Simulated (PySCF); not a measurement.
```xyz
17

C    -2.0515   -0.3595    0.4960
C    -0.8617   -0.1382   -0.4580
C    -0.3753    1.2790   -0.2934
C     0.8306    1.7916   -0.0775
O     2.0552    1.1690    0.0286
C     2.3088   -0.0709    0.0710
C     1.4565   -1.1971    0.0100
C     0.1212   -1.2288   -0.2265
H    -2.4762   -1.3508    0.3640
H    -1.7374   -0.2506    1.5311
H    -2.8333    0.3669    0.2925
H    -1.2431   -0.2530   -1.4839
H    -1.1782    2.0033   -0.3449
H     0.9786    2.8589    0.0171
H     3.3771   -0.2639    0.1788
H     1.9646   -2.1432    0.1392
H    -0.3358   -2.2126   -0.2441
```

Geometry: GFN2-xTB.

Computed with PBE0/pcSseg-1, SCF density, gas phase, non-relativistic in PySCF.

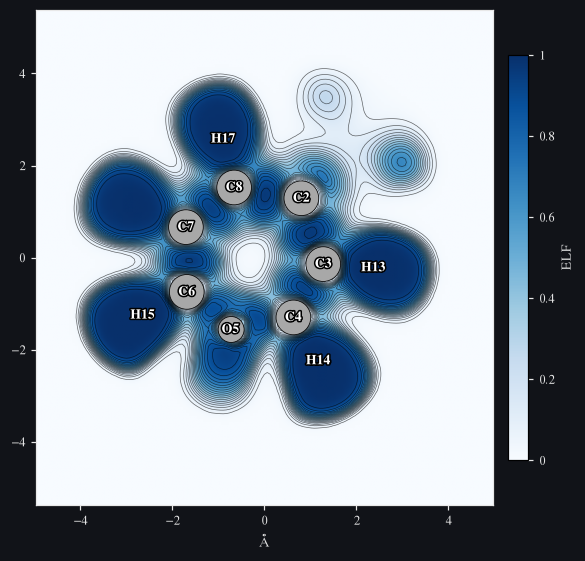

C$_{7}$H$_{9}$O (SMILES C[C@H]1C=COC=C[CH+]1) (charge +1). ELF on the plane of atoms C2, C3 and C4. Grey discs cover the atomic cores.

> What does the map show?

The plane passes through C, O and H nuclei. C–O (1.27 Å): the ELF peaks at about 0.90 between the atoms: a polar covalent bond. C–C (1.33 Å): the ELF peaks at about 0.95 between the atoms (a short, multiple covalent bond). C–H (1.08 Å): the ELF climbs to about 1 towards the hydrogen, as it does in any bond to H; a covalent bond by its length. C–O (1.38 Å): the ELF peaks at about 0.90 between the atoms, as expected for a polar covalent bond. C–C (1.41 Å): the ELF peaks at about 0.95 between the atoms: a covalent bond. The ELF also peaks beside O5, away from the bonds: lone-pair regions.

Time and hardware: the PBE0/pcSseg-1 NMR shielding run behind this (17 atoms in its input) took 29 s of wall time on one thread of Arm Neoverse V2, with a peak memory of 0.86 GiB. The host was shared with other jobs, which can slow a run.
